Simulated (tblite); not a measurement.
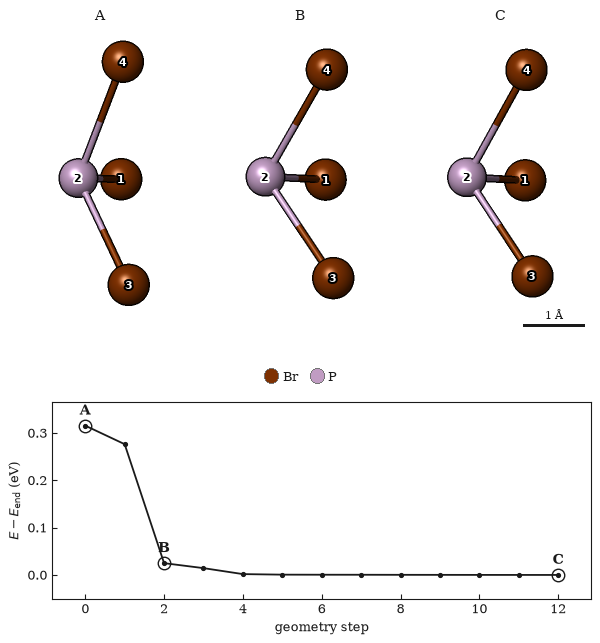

Frames of a relaxation of PBr3, marked on the history of the run. The picture is a ball-and-stick view, seen from a free direction.

Level of theory: GFN2-xTB geometry optimisation, gas phase in tblite 0.8.0. 

### Describe the path.

The energy falls by 0.316 eV in 12 geometry steps. The largest moves after the best rigid fit, 0.19 Å, are those of P2 and Br3. By element the largest moves are P 0.19 Å, Br 0.19 Å. Among the contacts that change: Br1–P2 2.276 → 2.224 Å, P2–Br3 2.264 → 2.223 Å. Bond angles that change, for instance: Br1–P2–Br3 110.8° → 100.9°, Br3–P2–Br4 109.5° → 100.9°, Br1–P2–Br4 107.7° → 100.9°. Cost: 0.06 s on 1 thread of Arm Neoverse V1 (shared host). From step 0 to 2: P2 moves most (0.22 Å), energy −0.291 eV. From step 2 to 12: Br3 moves most (0.04 Å), energy −0.025 eV.

```csv
step,"E − E(0), eV"
0,0.0000
1,-0.0392
2,-0.2906
3,-0.3011
4,-0.3137
5,-0.3149
6,-0.3150
7,-0.3151
8,-0.3153
9,-0.3153
10,-0.3154
11,-0.3155
12,-0.3155
```
